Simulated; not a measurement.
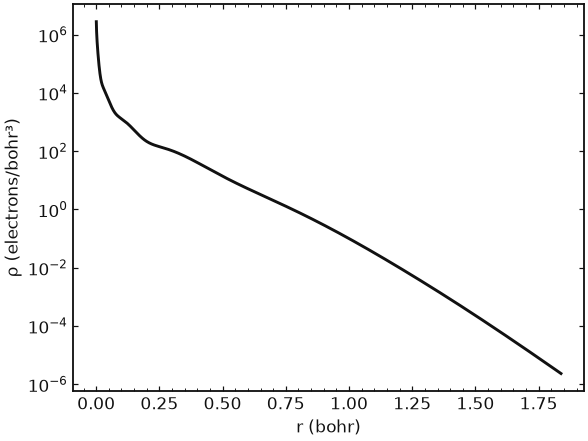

System: the uranium ion U²⁹⁺, configuration [Ar] 3d10 4s1 4p6 4d10 4f14 5s2 5p2 (5p1/2: 2). Method: Dirac Kohn-Sham, BLYP, spin-unpolarised, spherical densities, point nucleus; computed with the in-house radial solver.

The plot shows the electron density ρ(r) on a logarithmic scale.

Q: What does the plot show?

Answer: The density falls from 2.7×10⁶ electrons/bohr³ at the inner end (r = 0.00055 bohr) to 0.001 at r = 1.38 bohr, a common measure of the size of an atom or ion. The steps in the slope mark the shells; the radial density has its minima at 0.018, 0.075 and 0.22 bohr.

Cost: the run behind this took 0.16 s (wall time) on one thread (processor not recorded).
